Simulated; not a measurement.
# How many bands does the GW gap of MoSeS (P-3m1) need?

Wanted: a G0W0 gap for MoSeS (P-3m1) that is converged in bands and cutoff, or an estimate of the limit.

Main program and level: unnamed code; G0W0 on r2SCAN, plane waves, PAW.

## Step 1: The starting structure

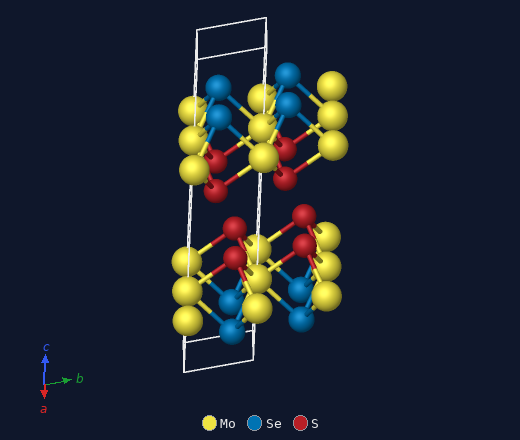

Start, viewed from a free direction; molybdenum yellow, selenium blue, sulfur red. 2×2×1 cells are drawn. Bonds to atoms that aren't drawn are left out. Some periodic images of atoms are drawn too.

The cell and positions are those that the Materials Project relaxed with its own functionals (PBE, PBE+U or r2SCAN), kept fixed.

## Step 2: 326 empty bands, screening to 110 eV

Now the one-shot GW correction: screening in the RPA, then the self-energy of the levels asked for. This step takes hard PAW files.

File input.yaml:

```yaml
crystal:
  lattice:
    - [3.2525112014, 0.0, 0.0]
    - [-1.6262556007, 2.8167573265, 0.0]
    - [0.0, 0.0, 13.61727037]
  atoms:
    - { symbol: Mo, position: [0.0, 0.0, 0.25914775] }
    - { symbol: Mo, position: [0.0, 0.0, 0.74085225] }
    - { symbol: Se, position: [0.66666667, 0.33333333, 0.86488755] }
    - { symbol: Se, position: [0.33333333, 0.66666667, 0.13511245] }
    - { symbol: S, position: [0.33333333, 0.66666667, 0.3705878] }
    - { symbol: S, position: [0.66666667, 0.33333333, 0.6294122] }
kpoints:
  mp_grid: { grid: [9, 9, 2] }
hamiltonian:
  xc: r2scan
  pseudopotentials: { kind: paw, source: dft }
scf:
  occupations: { method: fixed }
gw:
  n_empty_bands: 326
  ecut_chi: 110.0
  qp_bands: [v2, c2]
  qp_kpoints: band_edges
  screening: { model: contour_deformation }
```

Run with:

```
$ dft run input.yaml --threads 4 --pin off --max-ram 138240MiB --backend cuda --events-out ev --progress --plain --runs-dir out --devices 1 --max-vram 26GiB
```

Numbers of over 12 decimals in the logs are rounded to 6 here.

The log of the run:

```text
GPUs: using 1 of 1 available (devices: 1).
Engine: dft, x86_64-unknown-linux-gnu
Pseudopotentials: kind: paw
Pseudopotential: Mo, paw, valence charge 14, recommended cutoff 500 eV (normal), Mo.paw
Pseudopotential: Se, paw, valence charge 16, recommended cutoff 820 eV (meta_gga), Se.paw
Pseudopotential: S, paw, valence charge 6, recommended cutoff 510 eV (normal), S.paw
Functional definition: r2SCAN
  parameter k0 = 0.174
  parameter k1 = 0.065
  parameter a1 = 4.9479
  exchange = r2scan_x(k0 = k0, k1 = k1, a1 = a1)
  correlation = r2scan_c
device memory: the entry about to start is reckoned to put 4.6 GiB on a device that reports 35.7 GiB free (of which the cap on the GPU budget leaves the run 26.0 GiB)
GPU FFT provider: cuFFT
GPU libraries: cuBLAS 13.8.2, cuFFT 12.4.0, cuSOLVER 12.3.4
Crystal: 6 atoms, lattice volume = 124.755 Å³
Basis set: ecut = 820 eV, 6669 PW (Γ), exchange–correlation on 160×160×640 points (64 copies of the dense FFT grid, shifted against one another)
Bands: 44, of which v1, the nominal top of the filled ones, is band 36 counted from 1 (35 counted from 0)
Symmetry: 12 space group operations
Space group: P-3m1 (ITA 164), of the structure as read, at distance tolerance 5.0e-5 Å
k-points: 24 of 162
Non-local potential: Mo, projectors of the file, l = 0: 3, l = 1: 3, l = 2: 2, l = 3: 2
Non-local potential: Se, projectors of the file, l = 0: 2, l = 1: 2, l = 2: 3, l = 3: 1
Non-local potential: S, projectors of the file, l = 0: 2, l = 1: 2, l = 2: 2
PAW form: soft (Blöchl's): semilocal exchange-correlation on the pseudo side does not see the compensation charge
PAW frozen core: Mo, regenerated for the run's functional (the file was generated under x = pbe(κ = 0.804, μ = 0.219515), c = pbe(β = 0.066725))
PAW frozen core: Se, regenerated for the run's functional (the file was generated under x = pbe(κ = 0.804, μ = 0.219515), c = pbe(β = 0.066725))
PAW frozen core: S, regenerated for the run's functional (the file was generated under x = pbe(κ = 0.804, μ = 0.219515), c = pbe(β = 0.066725))
PAW one-centre angular grid: Mo, 590 points (default); XC on 203 of its mesh's 507 points in the sphere
PAW one-centre angular grid: Se, 590 points (default); XC on 160 Gauss nodes
PAW one-centre angular grid: S, 302 points (default); XC on 160 Gauss nodes
Initial density: superposition of atomic densities (chi_scale 0.1, normalization cell, long waves kept (reshape's long-wave potential 0.50 eV rms))
Initial wavefunctions: pseudopotential atomic-orbital guess
GPU buffer pool allocated for 256000 grid points (all kernels)
GPU transforms: local potential and band sums: pruned to the plane-wave sphere, on 30×36×135
Functional: x = r2scan, c = r2scan; τ floored in thin density (d = 2e-4 eV/Å³)
SCF iter   1: F=—  HF=-22710.763600 eV  |F-HF|=—  |Δ(HF+E_count)|=         —  Δρ=5.01e-2  dr2=8.94e0  dr2_τ=3.46e-1  ethr=3.10e-3  ⟨swp⟩=5.0  Hψ=3866  notcnv=0  defer=121
preconditioner: auto → Resta (q_TF=auto, 2.489 Å⁻¹)  ε∞=6.4  [insulator: Δε(μ)=0.928 eV  Ē_g=8.561 eV  n_scr=40 (ndim 8)  ℏωp=19.9 eV  f_vac=0.084  ε∞_Penn≈6.4]
SCF iter   2: F=—  HF=-22709.584138 eV  |F-HF|=—  |Δ(HF+E_count)|=    1.18e0  Δρ=2.54e-2  dr2=1.38e0  dr2_τ=1.28e-1  ethr=3.10e-3  ⟨swp⟩=3.0  Hψ=1741  notcnv=0  defer=124
SCF iter   3: F=—  HF=-22709.418355 eV  |F-HF|=—  |Δ(HF+E_count)|=   1.66e-1  Δρ=1.27e-2  dr2=2.90e-1  dr2_τ=1.03e-2  ethr=1.92e-3  ⟨swp⟩=2.1  Hψ=1334  notcnv=0  defer=123
SCF iter   4: F=—  HF=-22709.402600 eV  |F-HF|=—  |Δ(HF+E_count)|=   1.58e-2  Δρ=3.18e-3  dr2=3.37e-2  dr2_τ=4.02e-3  ethr=4.02e-4  ⟨swp⟩=2.8  Hψ=1429  notcnv=0  defer=136
SCF iter   5: F=—  HF=-22709.403283 eV  |F-HF|=—  |Δ(HF+E_count)|=   6.83e-4  Δρ=2.46e-3  dr2=1.63e-2  dr2_τ=3.56e-3  ethr=4.68e-5  ⟨swp⟩=3.1  Hψ=1545  notcnv=0  defer=144
SCF iter   6: F=—  HF=-22709.402096 eV  |F-HF|=—  |Δ(HF+E_count)|=   1.19e-3  Δρ=5.13e-4  dr2=8.57e-4  dr2_τ=1.24e-4  ethr=2.27e-5  ⟨swp⟩=2.4  Hψ=1300  notcnv=0  defer=144
SCF iter   7: F=—  HF=-22709.402096 eV  |F-HF|=—  |Δ(HF+E_count)|=   7.80e-7  Δρ=2.39e-4  dr2=1.18e-4  dr2_τ=4.71e-6  ethr=1.19e-6  ⟨swp⟩=2.0  Hψ=1787  notcnv=0  defer=144
SCF iter   8: F=—  HF=-22709.402149 eV  |F-HF|=—  |Δ(HF+E_count)|=   5.20e-5  Δρ=7.52e-5  dr2=1.23e-5  dr2_τ=3.86e-7  ethr=1.63e-7  ⟨swp⟩=2.0  Hψ=1386  notcnv=0  defer=100
SCF iter   9: F=—  HF=-22709.402157 eV  |F-HF|=—  |Δ(HF+E_count)|=   8.43e-6  Δρ=1.68e-5  dr2=4.68e-7  dr2_τ=1.42e-8  ethr=1.70e-8  ⟨swp⟩=2.0  Hψ=1486  notcnv=0  defer=97
SCF iter  10: F=-22709.402157 eV  HF=-22709.402157 eV  |F-HF|=1.09e-8  |Δ(HF+E_count)|=   4.38e-7  Δρ=3.24e-6  dr2=1.44e-8  dr2_τ=2.11e-9  ethr=1.39e-10  ⟨swp⟩=11.3  Hψ=4472  notcnv=0
SCF 1 converged in 10 iterations: F = -22709.402157 eV  dr2 = 1.44e-8
  greatest PAW one-centre occupation: 0.997 electrons in one spin orbital (limit 2), on the Se atom at site 3 (counted from 0), in its partial waves of l = 2
device memory: the entry about to start is reckoned to put 3.9 GiB (of the 4.5 GiB reckoned in all, the device holds 0.5 GiB already) on a device that reports 35.2 GiB free (of which the cap on the GPU budget leaves the run 25.5 GiB)
NSCF: frozen V_eff on 24 k-points, pencils in batches of 32, up to order 176
[...]
NSCF: frozen V_eff on 24 k-points
G₀W₀ screening: q 1/24
[... further progress lines ...]
device memory: the entry about to start is reckoned to put 0.8 GiB on a device that reports 62.3 GiB free (of which the cap on the GPU budget leaves the run 26.0 GiB)
NSCF: frozen V_eff on 1 k-points
device memory: the entry about to start is reckoned to put 0.8 GiB on a device that reports 62.3 GiB free (of which the cap on the GPU budget leaves the run 26.0 GiB)
NSCF: frozen V_eff on 1 k-points
SCF converged after 10 iterations
Free energy (F): -22709.402157 eV
Harris-Foulkes:  -22709.402157 eV  (|F-HF|=1.09e-8)
Internal energy: -22709.402157 eV  (E = F + TS)
E sigma→0 (E₀):  -22709.402157 eV
Fermi energy:    10.401363 eV
--- Per-component energies (eV) ---
  E_band       = -1123.301079
  E_kinetic    = 1666.677262
  E_local      = -11404.471504  (includes V_loc(G=0)·N_el)
  E_nonlocal   = -721.242093
  E_hartree    = 4487.315809
  E_xc         = -1112.721939
  E_vxc        = -1075.957555  (∫ρ·V_xc dr)
  E_paw        = -10576.873174  (= ΣΔE_a)
  E_vpaw       = 1377.705959  (= ΣTr[D̂ρ^β])
  E_aug_tail   = -0.000094  (compensation charges beyond the density's cutoff)
  E_vtau       = 59.353925  (kinetic-family band-sum trace: ∫τ·v_τ [+ j·A + Jᵃ·Aᵃ] dr)
  E_ewald      = -5043.893581
  E_core_change = -4.192843  (= ΣΔE_core)
  E_smearing   = -0.000000  (= −TS)
  E_closure    = -0.000000  (closes the sum)
  Σ components = -22709.402157   (vs F -22709.402157, Δ=0.00e0)
--- Band table (eV; the first three rows and the last of 24) ---
  k-point 0: bands = [... 32 lower, 8.5568, 8.7060, 9.6077, 10.4014, 12.8402, 12.8402, 12.8985, 12.8985, ... 4 higher]
  k-point 1: bands = [... 32 lower, 8.5565, 8.5565, 9.9070, 10.3110, 12.8531, 12.8531, 12.8824, 12.8824, ... 4 higher]
  k-point 2: bands = [... 32 lower, 8.5303, 9.1176, 9.5922, 10.1739, 12.4971, 12.6469, 12.6690, 12.8559, ... 4 higher]
  k-point 23: bands = [... 32 lower, 7.6752, 7.6752, 9.8782, 9.8782, 11.5066, 11.5209, 12.8624, 12.8624, ... 4 higher]
--- G₀W₀: contour deformation, 7 samples at zero and on the imaginary axis and 2 off it, 162 q-points, 326 empty bands' worth ---
  eigenvalues of the whole cell's RPA ε∞ on this k-mesh (on a slab, of 1 + 4πα/V) = 4.3986, 13.4514, 13.4514; static W/v taken at q = 0 is 0.094977
  bands read: the sum over 362 bands ends inside a degenerate multiplet in 1 slot, whose members it reads at an even weight; the widest, k=1: bands 362 to 363 (counted from 1) at 1/2 each
  gw.qp_kpoints: band_edges: 18 of 24 stored k-points solved, in 1 pass; an edge of the gap read off the rows below is read off those points alone
    valence top: of the k-points left out ik 11 came nearest to being solved in a further pass, in band 36 (counted from 1, as in the quasiparticle table): it holds the edge there only if its correction is more favourable than any solved in that band by at least 0.603 eV; those differ by 0.099 eV
    conduction bottom: of the k-points left out ik 11 came nearest to being solved in a further pass, in band 37 (counted from 1, as in the quasiparticle table): it holds the edge there only if its correction is more favourable than any solved in that band by at least 0.398 eV; those differ by 0.111 eV
    ik  band        ε_KS         Σx   Σc(E_QP)       V_xc       Z   E_QP_lin       E_QP  E_QP is
     0    35      9.6077   -18.3621     1.0006   -17.3559  0.7336     9.6021     9.6021  root
     0    36     10.4014   -19.5531     0.6994   -18.9014  0.7376    10.4490    10.4491  root
     0    37     12.8402   -13.7881    -4.1586   -18.3751  0.7403    13.2728    13.2686  root
     0    38     12.8402   -13.7881    -4.1586   -18.3751  0.7403    13.2728    13.2686  root
     1    35      9.9070   -19.1000     0.8147   -18.3214  0.7368     9.9431     9.9431  root
     1    36     10.3110   -19.2596     0.8448   -18.4340  0.7387    10.3302    10.3303  root
     1    37     12.8531   -13.8128    -4.1732   -18.4130  0.7388    13.2844    13.2802  root
     1    38     12.8531   -13.8128    -4.1732   -18.4130  0.7388    13.2844    13.2802  root
     2    35      9.5922   -18.6540     1.0437   -17.6185  0.7332     9.6004     9.6004  root
     2    36     10.1739   -19.4955     0.8547   -18.6803  0.7375    10.2134    10.2134  root
     2    37     12.4971   -13.6065    -4.0096   -17.9942  0.7454    12.8784    12.8752  root
     2    38     12.6469   -13.9106    -4.1964   -18.5207  0.7412    13.0644    13.0605  root
     3    35      9.7913   -19.2531     0.8825   -18.4150  0.7357     9.8357     9.8357  root
     3    36     10.1354   -19.3116     0.9644   -18.3646  0.7385    10.1528    10.1528  root
     3    37     12.5158   -13.7286    -4.0533   -18.1811  0.7477    12.9184    12.9149  root
     3    38     12.6521   -13.9216    -4.2135   -18.5705  0.7472    13.0916    13.0875  root
     4    35      9.2818   -19.0300     1.2147   -17.8420  0.7292     9.3084     9.3085  root
     4    36      9.5358   -19.2262     1.1963   -18.0450  0.7342     9.5509     9.5509  root
     4    37     11.7916   -13.3204    -3.8795   -17.5577  0.7490    12.1518    12.1495  root
     4    38     12.3890   -14.4270    -4.1644   -19.0041  0.7315    12.8062    12.8018  root
     5    35      9.3295   -19.2670     1.1197   -18.1945  0.7302     9.3768     9.3768  root
     5    36      9.5345   -19.2044     1.2063   -18.0104  0.7344     9.5468     9.5468  root
     5    37     11.9266   -13.7200    -3.9504   -18.0552  0.7480    12.3142    12.3115  root
     5    38     12.1758   -13.8384    -4.0545   -18.2708  0.7362    12.5570    12.5538  root
[...]
22    35      9.8738   -19.1250     0.3712   -18.8476  0.7395     9.9674     9.9675  root
    22    36      9.8738   -19.1250     0.3712   -18.8476  0.7395     9.9674     9.9675  root
    22    37     11.5052   -16.2312    -3.6971   -20.3967  0.7321    11.9772    11.9736  root
    22    38     11.5221   -16.2315    -3.6944   -20.3915  0.7324    11.9913    11.9877  root
    23    35      9.8782   -19.1474     0.3717   -18.8705  0.7395     9.9728     9.9729  root
    23    36      9.8782   -19.1474     0.3717   -18.8705  0.7395     9.9728     9.9729  root
    23    37     11.5066   -16.2279    -3.6936   -20.3893  0.7322    11.9779    11.9743  root
    23    38     11.5209   -16.2343    -3.6975   -20.3979  0.7323    11.9907    11.9871  root
```

Elapsed: 2.6 min, on 1 × NVIDIA H100 80GB HBM3 (shared by 3 runs) with 4 threads of AMD EPYC 7R13 (Zen 3), shared host; peak memory 3.5 GiB; 5.1 min of CPU time.

The column dr2 measures how far the density is from self-consistency, as an energy; F and HF (Harris–Foulkes) agree once it is small.

This step gave:

```yaml
bands_summed: 362
rpa_eps_infinity_on_this_mesh_eigenvalues: 4.399, 13.45, 13.45
plane_waves_in_the_screening_matrix: 329
q_points_in_the_mesh: 162
g0w0_gap_on_the_mesh: 1.525 eV
k_of_the_valence_top: 0, 0, 0
k_of_the_conduction_bottom: 0.3333, 0.3333, 0
starting_gap_on_the_mesh: 1.104 eV
z_at_the_valence_top: 0.7376
z_at_the_conduction_bottom: 0.7321
least_direct_g0w0_gap_on_the_computed_points: 2.001 eV
```

The gap on the mesh goes from 1.10 eV to 1.52 eV, a correction of +0.42 eV. Between the two edge states, bare exchange in place of the xc potential would open the gap by 4.82 eV, and correlation takes back 4.40 eV.

## Step 3: 741 empty bands, screening to 190 eV

Bands and screening cutoff are moved together, since each hides the error of the other.

Changes to input.yaml since step 2:

```diff
@@ -20,4 +20,4 @@
 gw:
-  n_empty_bands: 326
-  ecut_chi: 110.0
+  n_empty_bands: 741
+  ecut_chi: 190.0
   qp_bands: [v2, c2]
```

The log of the run:

```text
GPUs: using 1 of 1 available (devices: 1).
[...]
GPU FFT provider: cuFFT
GPU libraries: cuBLAS 13.8.2, cuFFT 12.4.0, cuSOLVER 12.3.4
Crystal: 6 atoms, lattice volume = 124.755 Å³
Basis set: ecut = 820 eV, 6669 PW (Γ), exchange–correlation on 160×160×640 points (64 copies of the dense FFT grid, shifted against one another)
Bands: 44, of which v1, the nominal top of the filled ones, is band 36 counted from 1 (35 counted from 0)
Symmetry: 12 space group operations
[...]
k-points: 24 of 162
[...]
GPU buffer pool allocated for 256000 grid points (all kernels)
[...]
SCF iter   1: F=—  HF=-22710.763600 eV  |F-HF|=—  |Δ(HF+E_count)|=         —  Δρ=5.01e-2  dr2=8.94e0  dr2_τ=3.46e-1  ethr=3.10e-3  ⟨swp⟩=5.0  Hψ=3866  notcnv=0  defer=121
[...]
SCF iter  10: F=-22709.402157 eV  HF=-22709.402157 eV  |F-HF|=1.09e-8  |Δ(HF+E_count)|=   4.38e-7  Δρ=3.24e-6  dr2=1.44e-8  dr2_τ=2.11e-9  ethr=1.39e-10  ⟨swp⟩=11.3  Hψ=4472  notcnv=0
SCF 1 converged in 10 iterations: F = -22709.402157 eV  dr2 = 1.44e-8
[...]
NSCF: frozen V_eff on 24 k-points, pencils in batches of 32, up to order 176
[...]
NSCF: frozen V_eff on 24 k-points
G₀W₀ screening: q 1/24
[... further progress lines ...]
[...]
SCF converged after 10 iterations
Free energy (F): -22709.402157 eV
[...]
Internal energy: -22709.402157 eV  (E = F + TS)
E sigma→0 (E₀):  -22709.402157 eV
Fermi energy:    10.401363 eV
[...]
--- Band table (eV; the first three rows and the last of 24) ---
  k-point 0: bands = [... 32 lower, 8.5568, 8.7060, 9.6077, 10.4014, 12.8402, 12.8402, 12.8985, 12.8985, ... 4 higher]
  k-point 1: bands = [... 32 lower, 8.5565, 8.5565, 9.9070, 10.3110, 12.8531, 12.8531, 12.8824, 12.8824, ... 4 higher]
  k-point 2: bands = [... 32 lower, 8.5303, 9.1176, 9.5922, 10.1739, 12.4971, 12.6469, 12.6690, 12.8559, ... 4 higher]
  k-point 23: bands = [... 32 lower, 7.6752, 7.6752, 9.8782, 9.8782, 11.5066, 11.5209, 12.8624, 12.8624, ... 4 higher]
[...]
0    35      9.6077   -18.3621     0.8099   -17.3559  0.7304     9.4107     9.4114  root
     0    36     10.4014   -19.5531     0.4707   -18.9014  0.7341    10.2201    10.2204  root
     0    37     12.8402   -13.7881    -4.3779   -18.3751  0.7391    13.0503    13.0494  root
     0    38     12.8402   -13.7881    -4.3779   -18.3751  0.7391    13.0503    13.0494  root
     1    35      9.9070   -19.1000     0.6037   -18.3214  0.7335     9.7316     9.7320  root
     1    36     10.3110   -19.2596     0.6212   -18.4340  0.7355    10.1062    10.1067  root
     1    37     12.8531   -13.8128    -4.3922   -18.4130  0.7375    13.0621    13.0611  root
     1    38     12.8531   -13.8128    -4.3922   -18.4130  0.7375    13.0621    13.0611  root
[...]
23    35      9.8782   -19.1474     0.1561   -18.8705  0.7368     9.7571     9.7574  root
    23    36      9.8782   -19.1474     0.1561   -18.8705  0.7368     9.7571     9.7574  root
    23    37     11.5066   -16.2279    -3.9182   -20.3893  0.7276    11.7506    11.7497  root
    23    38     11.5209   -16.2343    -3.9225   -20.3979  0.7277    11.7630    11.7621  root
```

The job ended after 5.1 min (1 × NVIDIA H100 80GB HBM3 (shared by 3 runs) with 4 threads; peak memory 6.6 GiB).

Numbers from this step:

| Property | Result |
| --- | --- |
| bands summed | 777 |
| RPA ε∞ on this mesh (eigenvalues) | 4.393, 13.29, 13.29 |
| plane waves in the screening matrix | 751 |
| q-points in the mesh | 162 |
| G0W0 gap on the mesh | 1.529 eV |
| k of the valence top | 0, 0, 0 |
| k of the conduction bottom | 0.3333, 0.3333, 0 |
| starting gap on the mesh | 1.104 eV |
| Z at the valence top | 0.7341 |
| Z at the conduction bottom | 0.7275 |
| least direct G0W0 gap on the computed points | 1.992 eV |

Against the run with 9×9×2 mesh, 326 empty bands, screening to 110 eV, hard PAW files, the gap moves by +0.004 eV.

[end of part 1 of 2]

[Paths, hosts, dates, memory and timing lines, banners, echoed tables and standing remarks are left out of the program output.]

[Logs are printed without paths, hosts, clocks, repeated set-up lines and the standing remarks that a program may print on its own settings, such as how far it seeks lower states.]

[Runs of the session that timed out or met a known fault of the program may be left out.]

[Cells called generated may have been cut or substituted from an entry of the Crystallography Open Database or the Materials Project.]

[Hosts, paths, dates, database ids (printed as entryN), source tags and the programs' standing remarks are cut or masked in the printed files.]
